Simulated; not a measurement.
# Al3Cu: from a guess to a relaxed structure

The task: take a trial cell of Al3Cu to zero force and stress.

Method: DFT PBE, scalar-relativistic, plane waves, PAW.

## 1. The system as given

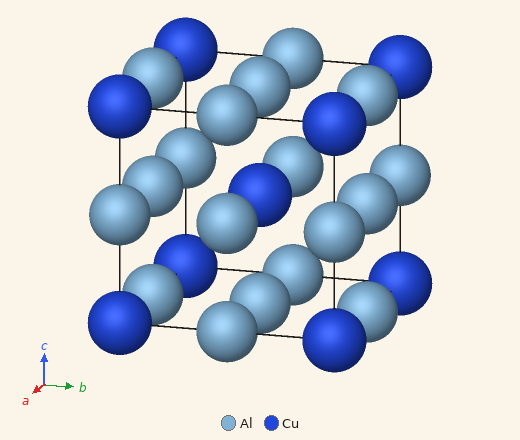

Start, viewed slightly off an axis; aluminium light blue, copper blue. Atoms on the faces are drawn again on the opposite ones. The cell drawn here is the conventional one.

Coordinates:

```cif
data_structure
_symmetry_space_group_name_H-M 'P 1'
_symmetry_Int_Tables_number 1
_cell_length_a 4.5149
_cell_length_b 4.5149
_cell_length_c 4.5149
_cell_angle_alpha 109.471
_cell_angle_beta 109.471
_cell_angle_gamma 109.471
_cell_volume 70.85
loop_
_atom_site_label
_atom_site_type_symbol
_atom_site_fract_x
_atom_site_fract_y
_atom_site_fract_z
_atom_site_occupancy
Al1 Al 0.00000 0.50000 0.50000 1
Al2 Al 0.50000 0.00000 0.50000 1
Al3 Al 0.50000 0.50000 0.00000 1
Cu1 Cu 0.00000 0.00000 0.00000 1
```

A structure generator made this guess: random cell by space group and Wyckoff sites (Im-3m, No. 229). The dimensions are guesses.

## 2. A first look at the guess

The input, input.yaml:

```yaml
crystal:
  lattice:
    - [-2.60666525, 2.60666525, 2.60666525]
    - [2.60666525, -2.60666525, 2.60666525]
    - [2.60666525, 2.60666525, -2.60666525]
  atoms:
    - { symbol: Al, position: [0.0, 0.5, 0.5] }
    - { symbol: Al, position: [0.5, 0.0, 0.5] }
    - { symbol: Al, position: [0.5, 0.5, 0.0] }
    - { symbol: Cu, position: [0.0, 0.0, 0.0] }
basis:
  ecutwfc: 420
kpoints:
  mp_grid: { grid: [6, 6, 6] }
hamiltonian:
  xc: pbe
scf:
  occupations: { method: gaussian, width: 0.1 }
  lower_state_search: "off"
output:
  forces: true
  stress: true
  eigenvalues: true
```

On the command line:

```
$ dft run input.yaml --threads 1 --pin off --max-ram 2560MiB --backend cpu --events-out ev --progress --plain --runs-dir out
```

Standard output:

```text
Warning: RAYON_NUM_THREADS=1 ignored (pool sized by the plan → 1); use --threads N
Engine: dft, aarch64-unknown-linux-gnu
Pseudopotentials: kind: paw
Pseudopotential: Al, paw, valence charge 3, recommended cutoff 420 eV (normal), Al.paw
Pseudopotential: Cu, paw, valence charge 19, recommended cutoff 420 eV (normal), Cu.paw
Functional definition: PBE
  parameter kappa = 0.804
  parameter beta = 0.06672455060314922
  exchange = pbe_x(kappa = kappa, mu = beta*pi^2/3)
  correlation = pbe_c(beta = beta)
Crystal: 4 atoms, lattice volume = 70.846 Å³
Basis set: ecut = 420 eV, 1409 PW (Γ), exchange–correlation on 64×64×64 points (8 copies of the dense FFT grid, shifted against one another)
Bands: 18, of which v1, the nominal top of the filled ones, is band 14 counted from 1 (13 counted from 0)
Symmetry: 48 space group operations
Space group: Im-3m (ITA 229), of the structure as read, at distance tolerance 4.1e-5 Å
k-points: 16 of 216
Non-local potential: Al, projectors of the file, l = 0: 2, l = 1: 2, l = 2: 1
Non-local potential: Cu, projectors of the file, l = 0: 3, l = 1: 2, l = 2: 3, l = 3: 1
PAW form: soft (Blöchl's): semilocal exchange-correlation on the pseudo side does not see the compensation charge
PAW one-centre angular grid: Al, 110 points (default); XC on 64 Gauss nodes
PAW one-centre angular grid: Cu, 590 points (default); XC on 64 Gauss nodes
Initial density: superposition of atomic densities (neutral atoms: chi_scale 0, normalization atom), corrected by the library's trained network
Initial wavefunctions: pseudopotential atomic-orbital guess
Functional: x = pbe(κ = 0.804, μ = 0.2195149727645171), c = pbe(β = 0.06672455060314922)
SCF iter   1: F=—  HF=-8236.228241 eV  |F-HF|=—  |Δ(HF+E_count)|=         —  Δρ=3.57e-3  dr2=1.20e-2  ethr=1.77e-3  ⟨swp⟩=5.9  Hψ=1495  notcnv=0
preconditioner: auto → none  [insulator: Δε(μ)=0.379 eV  Ē_g=5.785 eV  σ=0.100 eV  W_gap=0.76  n_scr=12 (ndim 8)  ℏωp=19.7 eV  f_vac=0.000  D(μ)=1.75/eV (n_scr^D=12)  ε∞_Penn≈12.6]
SCF iter   2: F=—  HF=-8236.225437 eV  |F-HF|=—  |Δ(HF+E_count)|=   2.80e-3  Δρ=1.12e-3  dr2=1.18e-3  ethr=4.28e-5  ⟨swp⟩=2.3  Hψ=562  notcnv=0
SCF iter   3: F=—  HF=-8236.225290 eV  |F-HF|=—  |Δ(HF+E_count)|=   1.47e-4  Δρ=1.06e-3  dr2=4.68e-4  ethr=4.23e-6  ⟨swp⟩=2.1  Hψ=418  notcnv=0  defer=2
SCF iter   4: F=—  HF=-8236.225218 eV  |F-HF|=—  |Δ(HF+E_count)|=   7.20e-5  Δρ=1.18e-4  dr2=9.70e-6  ethr=1.67e-6  ⟨swp⟩=2.1  Hψ=390  notcnv=0  defer=2
SCF iter   5: F=—  HF=-8236.225267 eV  |F-HF|=—  |Δ(HF+E_count)|=   4.95e-5  Δρ=1.47e-5  dr2=1.04e-7  ethr=3.46e-8  ⟨swp⟩=2.2  Hψ=437  notcnv=0  defer=2
SCF iter   6: F=-8236.225267 eV  HF=-8236.225267 eV  |F-HF|=6.18e-10  |Δ(HF+E_count)|=   4.25e-8  Δρ=2.19e-6  dr2=2.73e-9  ethr=3.57e-10  ⟨swp⟩=4.9  Hψ=995  notcnv=0
SCF 1 converged in 6 iterations: F = -8236.225267 eV  dr2 = 2.73e-9
SCF converged after 6 iterations
Free energy (F): -8236.225267 eV
Harris-Foulkes:  -8236.225267 eV  (|F-HF|=6.18e-10)
Internal energy: -8236.216377 eV  (E = F + TS)
E sigma→0 (E₀):  -8236.220822 eV
Entropy (-TS):   -0.008891 eV (-2.223 meV/atom)
Fermi energy:    7.783629 eV
--- Per-component energies (eV) ---
  E_band       = -501.192140
  E_kinetic    = 364.882686
  E_local      = -6237.055859  (includes V_loc(G=0)·N_el)
  E_nonlocal   = 423.975197
  E_hartree    = 2805.976991
  E_xc         = -206.044351
  E_vxc        = -198.695952  (∫ρ·V_xc dr)
  E_paw        = -3066.849259  (= ΣΔE_a)
  E_vpaw       = -466.249929  (= ΣTr[D̂ρ^β])
  E_aug_tail   = 0.000290  (compensation charges beyond the density's cutoff)
  E_ewald      = -2321.102071
  E_smearing   = -0.008891  (= −TS)
  E_closure    = -0.000000  (closes the sum)
  Σ components = -8236.225267   (vs F -8236.225267, Δ=0.00e0)
--- Forces (eV/Å), atoms counted from 1 ---
  atom   1  Al     0.00000000    -0.00000000    -0.00000000
  atom   2  Al     0.00000000     0.00000000    -0.00000000
  atom   3  Al     0.00000000     0.00000000     0.00000000
  atom   4  Cu    -0.00000000     0.00000000     0.00000000
  max |Σ_I F_I| component: 5.29e-31 eV/Å
--- Stress (GPa, compression-positive) ---
        2.349757       0.000000       0.000000
        0.000000       2.349757       0.000000
        0.000000      -0.000000       2.349757
  P = ⅓ Tr σ = 2.3498 GPa (23.498 kbar)
--- Band table (eV; the first three rows and the last of 16) ---
  k-point 0: bands = ["-105.1018", "-62.4775", "-62.4775", "-62.4775", "-2.0322", "4.2999", "4.2999", "4.5698", "4.5698", "4.5698", "7.1776", "7.1776", "7.1776", "8.6013", "8.6013", "8.6013", "8.8895", "8.8895"]
  k-point 1: bands = ["-105.1018", "-62.4775", "-62.4775", "-62.4775", "-1.7317", "4.0089", "4.2934", "4.4549", "4.5039", "4.6146", "5.8289", "6.6865", "7.0206", "7.3410", "7.9153", "8.1987", "9.9308", "10.5710"]
  k-point 2: bands = ["-105.1017", "-62.4775", "-62.4775", "-62.4775", "-0.8417", "2.5061", "4.2349", "4.3307", "4.3470", "4.7272", "4.8561", "5.7986", "6.7898", "6.8204", "7.0670", "9.0842", "10.8610", "12.2665"]
  k-point 15: bands = ["-105.1017", "-62.4775", "-62.4775", "-62.4775", "2.0147", "2.0147", "3.7405", "3.7405", "3.7405", "4.0702", "4.7688", "4.7688", "4.7688", "5.4025", "5.4025", "11.9317", "11.9317", "11.9317"]
```

Wall time 1.4 s (1 thread of Arm Neoverse V2, shared host); peak memory 0.3 GiB.

Read-out: pressure 2.3 GPa, largest force 0.00 eV/Å, gap on this mesh none (metal). A guess like this is first relaxed loosely on the coarse mesh.

## 3. Rough relaxation on the coarse mesh

input.yaml, as its differences from that of step 2:

```diff
@@ -23 +23,6 @@
   eigenvalues: true
+relax:
+  adjacent_minimum: "off"
+  f_tol: 0.04
+  max_steps: 70
+  cell: { stress_tol: 0.4 }
```

On the command line:

```
$ dft run input.yaml --threads 1 --pin off --max-ram 2560MiB --backend cpu --events-out ev --progress --plain --runs-dir out
```

Standard output:

```text
Warning: RAYON_NUM_THREADS=1 ignored (pool sized by the plan → 1); use --threads N
[... 9 set-up lines as earlier in the session ...]
Crystal: 4 atoms, lattice volume = 70.846 Å³
Basis set: ecut = 420 eV, 1409 PW (Γ), exchange–correlation on 64×64×64 points (8 copies of the dense FFT grid, shifted against one another)
Bands: 18, of which v1, the nominal top of the filled ones, is band 14 counted from 1 (13 counted from 0)
[... 2 set-up lines as earlier in the session ...]
k-points: 16 of 216
[... 8 set-up lines as earlier in the session ...]
SCF iter   1: F=—  HF=-8236.228241 eV  |F-HF|=—  |Δ(HF+E_count)|=         —  Δρ=3.57e-3  dr2=1.20e-2  ethr=1.77e-3  ⟨swp⟩=5.9  Hψ=1495  notcnv=0
preconditioner: auto → none  [insulator: Δε(μ)=0.379 eV  Ē_g=5.785 eV  σ=0.100 eV  W_gap=0.76  n_scr=12 (ndim 8)  ℏωp=19.7 eV  f_vac=0.000  D(μ)=1.75/eV (n_scr^D=12)  ε∞_Penn≈12.6]
SCF iter   2: F=—  HF=-8236.225437 eV  |F-HF|=—  |Δ(HF+E_count)|=   2.80e-3  Δρ=1.12e-3  dr2=1.18e-3  ethr=4.28e-5  ⟨swp⟩=2.3  Hψ=562  notcnv=0
SCF iter   3: F=—  HF=-8236.225290 eV  |F-HF|=—  |Δ(HF+E_count)|=   1.47e-4  Δρ=1.06e-3  dr2=4.68e-4  ethr=4.23e-6  ⟨swp⟩=2.1  Hψ=418  notcnv=0  defer=2
SCF iter   4: F=—  HF=-8236.225218 eV  |F-HF|=—  |Δ(HF+E_count)|=   7.20e-5  Δρ=1.18e-4  dr2=9.70e-6  ethr=1.67e-6  ⟨swp⟩=2.1  Hψ=390  notcnv=0  defer=2
SCF iter   5: F=—  HF=-8236.225267 eV  |F-HF|=—  |Δ(HF+E_count)|=   4.95e-5  Δρ=1.47e-5  dr2=1.04e-7  ethr=3.46e-8  ⟨swp⟩=2.2  Hψ=437  notcnv=0  defer=2
SCF iter   6: F=-8236.225267 eV  HF=-8236.225267 eV  |F-HF|=6.18e-10  |Δ(HF+E_count)|=   4.25e-8  Δρ=2.19e-6  dr2=2.73e-9  ethr=3.57e-10  ⟨swp⟩=4.9  Hψ=995  notcnv=0
SCF 1 converged in 6 iterations: F = -8236.225267 eV  dr2 = 2.73e-9
relax step   1: F+E_penalty+E_count = -8236.22526744 eV  Δ(F+E_penalty+E_count) = +0.000e0 eV  max|allowed force component| = 8.794e-31 eV/Å  Δτ_max = 0.0000 Å  P = +2.350 GPa  Ω = 70.846 Å³  (6 SCF iters, dr2 threshold 1.00e-7 eV, accepted)
Crystal: 4 atoms, lattice volume = 72.813 Å³
Basis set: ecut = 420 eV, 1433 PW (Γ), exchange–correlation on 64×64×64 points (8 copies of the dense FFT grid, shifted against one another)
Initial density: handed on by an earlier stage of this run
Initial wavefunctions: those handed on with the density
iter 1 solved again at ethr=1.02e-4 eV; its pass at ethr=3.10e-3 eV (dr2=2.85e-2 eV) is discarded
SCF iter   1: F=—  HF=-8236.246117 eV  |F-HF|=—  |Δ(HF+E_count)|=         —  Δρ=6.74e-3  dr2=2.89e-2  ethr=1.02e-4  ⟨swp⟩=1.1  Hψ=1665  notcnv=0
preconditioner: auto → none  [insulator: Δε(μ)=0.314 eV  Ē_g=5.763 eV  σ=0.100 eV  W_gap=0.70  n_scr=12 (ndim 8)  ℏωp=19.5 eV  f_vac=0.000  D(μ)=1.71/eV (n_scr^D=12)  ε∞_Penn≈12.4]
SCF iter   2: F=—  HF=-8236.241807 eV  |F-HF|=—  |Δ(HF+E_count)|=   4.31e-3  Δρ=2.22e-3  dr2=1.52e-3  ethr=1.02e-4  ⟨swp⟩=2.0  Hψ=397  notcnv=0
SCF iter   3: F=—  HF=-8236.241151 eV  |F-HF|=—  |Δ(HF+E_count)|=   6.56e-4  Δρ=5.32e-4  dr2=2.14e-4  ethr=5.43e-6  ⟨swp⟩=2.0  Hψ=490  notcnv=0
SCF iter   4: F=—  HF=-8236.241169 eV  |F-HF|=—  |Δ(HF+E_count)|=   1.79e-5  Δρ=9.49e-5  dr2=5.08e-6  ethr=7.65e-7  ⟨swp⟩=2.2  Hψ=376  notcnv=0
iter 5 did not close the SCF: its close was put off for the readings that it lacked (scf_convergence_deferred on its scf_iter line)
SCF iter   5: F=-8236.241169 eV  HF=-8236.241169 eV  |F-HF|=9.87e-8  |Δ(HF+E_count)|=   1.50e-7  Δρ=1.84e-5  dr2=9.03e-8  ethr=1.82e-8  ⟨swp⟩=2.1  Hψ=426  notcnv=0
SCF iter   6: F=-8236.241169 eV  HF=-8236.241169 eV  |F-HF|=1.91e-9  |Δ(HF+E_count)|=   1.33e-7  Δρ=1.56e-6  dr2=1.71e-9  ethr=3.23e-10  ⟨swp⟩=2.4  Hψ=1063  notcnv=0
SCF 2 converged in 6 iterations: F = -8236.241169 eV  dr2 = 1.71e-9
relax step   2: F+E_penalty+E_count = -8236.24116881 eV  Δ(F+E_penalty+E_count) = -1.590e-2 eV  max|allowed force component| = 7.167e-30 eV/Å  Δτ_max = 0.0000 Å  P = +0.379 GPa  Ω = 72.813 Å³  energy of the carried Pulay correction = -5.746e-4 eV  (6 SCF iters, dr2 threshold 4.00e-7 eV, accepted)
Initial wavefunctions: pseudopotential atomic-orbital guess (no wavefunctions were taken with the density)
iter 1 solved again at ethr=6.50e-8 eV; its pass at ethr=3.10e-3 eV (dr2=1.82e-5 eV) is discarded
SCF iter   1: F=—  HF=-8236.241307 eV  |F-HF|=—  |Δ(HF+E_count)|=         —  Δρ=3.29e-4  dr2=1.70e-6  ethr=6.50e-8  ⟨swp⟩=3.0  Hψ=2248  notcnv=0
preconditioner: auto → none  [insulator: Δε(μ)=0.327 eV  Ē_g=5.690 eV  σ=0.100 eV  W_gap=0.70  n_scr=12 (ndim 8)  ℏωp=19.5 eV  f_vac=0.000  D(μ)=1.71/eV (n_scr^D=12)  ε∞_Penn≈12.7]
SCF iter   2: F=—  HF=-8236.241666 eV  |F-HF|=—  |Δ(HF+E_count)|=   3.59e-4  Δρ=1.64e-4  dr2=4.40e-7  ethr=6.07e-9  ⟨swp⟩=1.0  Hψ=288  notcnv=0
SCF iter   3: F=—  HF=-8236.241763 eV  |F-HF|=—  |Δ(HF+E_count)|=   9.68e-5  Δρ=1.55e-5  dr2=7.70e-8  ethr=1.57e-9  ⟨swp⟩=2.4  Hψ=443  notcnv=0
iter 4 did not close the SCF: its close was put off for the readings that it lacked (scf_convergence_deferred on its scf_iter line)
SCF iter   4: F=-8236.241763 eV  HF=-8236.241763 eV  |F-HF|=3.79e-9  |Δ(HF+E_count)|=   1.50e-7  Δρ=1.71e-6  dr2=6.78e-10  ethr=2.75e-10  ⟨swp⟩=2.5  Hψ=489  notcnv=0
iter 5 did not close the SCF: its close was put off for the readings that it lacked (scf_convergence_deferred on its scf_iter line)
SCF iter   5: F=-8236.241763 eV  HF=-8236.241763 eV  |F-HF|=1.46e-11  |Δ(HF+E_count)|=   4.34e-9  Δρ=1.60e-7  dr2=9.24e-12  ethr=2.42e-12  ⟨swp⟩=2.1  Hψ=464  notcnv=0
SCF iter   6: F=-8236.241763 eV  HF=-8236.241763 eV  |F-HF|=0.00e0  |Δ(HF+E_count)|=  1.82e-11  Δρ=3.24e-8  dr2=2.44e-13  ethr=1.00e-12  ⟨swp⟩=1.1  Hψ=642  notcnv=0
SCF 3 converged in 6 iterations: F = -8236.241763 eV  dr2 = 2.44e-13
relax step   3: F+E_penalty+E_count = -8236.24176301 eV  Δ(F+E_penalty+E_count) = -5.942e-4 eV  max|allowed force component| = 8.031e-30 eV/Å  Δτ_max = 0.0000 Å  P = +0.385 GPa  Ω = 72.813 Å³  stress off target by 3.85e-1 GPa  SCF on the basis re-selected at this cell (its energy is not comparable with the rows above)  (6 SCF iters)
basis re-selected at this cell: Δ(F+E_penalty+E_count) = -5.942e-4 eV, ΔP = +0.006 GPa vs the last step (what re-selecting the basis moved, of the pressure what is left beyond the Pulay correction that the steps carried, after the strain that the cell walked since its last selection, with what the two solves' SCF thresholds leave and, on support functions, any second-order correction that the steps lacked; it is no measure of the basis error at this ecutwfc). This SCF's stress stands 3.85e-1 GPa from its target on what of the cell is left free (relax.cell.stress_tol is 4.00e-1 GPa) and its largest allowed force component is 8.03e-30 eV/Å (relax.f_tol is 4.00e-2 eV/Å): within both
SCF converged after 6 iterations
Free energy (F): -8236.241763 eV
Harris-Foulkes:  -8236.241763 eV  (|F-HF|=0.00e0)
Internal energy: -8236.233225 eV  (E = F + TS)
E sigma→0 (E₀):  -8236.237494 eV
Entropy (-TS):   -0.008538 eV (-2.134 meV/atom)
Fermi energy:    7.468666 eV
--- Per-component energies (eV) ---
  E_band       = -507.589897
  E_kinetic    = 363.613562
  E_local      = -6272.297929  (includes V_loc(G=0)·N_el)
  E_nonlocal   = 424.094333
  E_hartree    = 2820.784566
  E_xc         = -205.366943
  E_vxc        = -197.803902  (∫ρ·V_xc dr)
  E_paw        = -3067.047262  (= ΣΔE_a)
  E_vpaw       = -466.765374  (= ΣTr[D̂ρ^β])
  E_aug_tail   = 0.000279  (compensation charges beyond the density's cutoff)
  E_ewald      = -2300.013832
  E_smearing   = -0.008538  (= −TS)
  E_closure    = -0.000000  (closes the sum)
  Σ components = -8236.241763   (vs F -8236.241763, Δ=0.00e0)
--- Forces (eV/Å), atoms counted from 1 ---
  atom   1  Al    -0.00000000     0.00000000    -0.00000000
  atom   2  Al    -0.00000000    -0.00000000     0.00000000
  atom   3  Al    -0.00000000    -0.00000000     0.00000000
  atom   4  Cu     0.00000000    -0.00000000     0.00000000
  max |Σ_I F_I| component: 2.47e-30 eV/Å
--- Stress (GPa, compression-positive) ---
        0.385247       0.000000       0.000000
        0.000000       0.385247      -0.000000
        0.000000       0.000000       0.385247
  P = ⅓ Tr σ = 0.3852 GPa (3.852 kbar)
--- Band table (eV; the first three rows and the last of 16) ---
  k-point 0: bands = ["-105.3301", "-62.7064", "-62.7064", "-62.7064", "-2.1630", "4.0783", "4.0783", "4.3568", "4.3568", "4.3568", "6.8889", "6.8889", "6.8889", "8.3043", "8.3043", "8.3043", "8.4573", "8.4573"]
  k-point 1: bands = ["-105.3301", "-62.7065", "-62.7064", "-62.7064", "-1.8684", "3.7867", "4.0719", "4.2464", "4.2917", "4.3991", "5.5507", "6.3753", "6.7350", "7.0411", "7.6451", "7.8841", "9.5300", "10.1705"]
  k-point 2: bands = ["-105.3301", "-62.7065", "-62.7065", "-62.7064", "-0.9959", "2.2941", "4.0341", "4.1110", "4.1324", "4.5051", "4.6226", "5.4903", "6.4835", "6.5376", "6.8233", "8.7641", "10.4875", "11.9011"]
  k-point 15: bands = ["-105.3301", "-62.7065", "-62.7065", "-62.7065", "1.7858", "1.7858", "3.5512", "3.5512", "3.5512", "3.8218", "4.5438", "4.5438", "4.5438", "5.1366", "5.1366", "11.5277", "11.5277", "11.5277"]
--- Relaxed structure (2 steps of the walk, 2 accepted, 1 SCFs on fresh bases) ---
  F+E_penalty+E_count = -8236.24176301 eV   max|allowed force component| = 8.031e-30 eV/Å   (the final SCF, on the basis selected at the relaxed cell)
  cell:  # Å, volume = 72.8127 Å³
    - [-2.630565098117722, 2.630565098117722, 2.630565098117722]
    - [2.630565098117722, -2.630565098117722, 2.630565098117722]
    - [2.630565098117722, 2.630565098117722, -2.630565098117722]
  atoms:
    - { symbol: Al, position: [5.462631893839668e-35, 0.5000000000000001, 0.5000000000000001] }
    - { symbol: Al, position: [0.5000000000000001, 1.6619837950941698e-35, 0.5000000000000001] }
    - { symbol: Al, position: [0.5000000000000001, 0.5000000000000001, 6.31743996447376e-35] }
    - { symbol: Cu, position: [-1.2987566126368502e-36, 5.098822257018746e-36, 5.724149514955008e-36] }
```

Run time: 4.5 s. Hardware: 1 thread of Arm Neoverse V2, shared host; peak memory 0.33 GiB.

Relaxation path:

| step | E - E(step 1) (eV/cell) | largest force component (eV/Å) | pressure (GPa) | volume (Å³) |
| --- | --- | --- | --- | --- |
| 1 | 0.0000 | 0.0000 | 2.35 | 70.85 |
| 2 | -0.0159 | 0.0000 | 0.38 | 72.81 |
| 3 | -0.0165 | 0.0000 | 0.39 | 72.81 |

Step 1 is the start. Step 3 repeats the geometry before it on a plane-wave basis chosen anew for that cell, so its energy need not be comparable with the rows above.

Lengths and angles in the start's conventional setting:

|  | before | after | change |
| --- | --- | --- | --- |
| a (Å) | 5.213 | 5.261 | +0.9 % |
| b (Å) | 5.213 | 5.261 | +0.9 % |
| c (Å) | 5.213 | 5.261 | +0.9 % |
| volume (Å³/atom) | 17.71 | 18.20 | +2.8 % |
| shortest distance (Å) | 2.607 | 2.631 | +0.9 % |
| space group (0.01 Å) | Im-3m | Im-3m | same |

Forces and stress were held to the start's 48 operations: a distortion of lower symmetry was not tested.

(Part 1 of 2 ends here.)
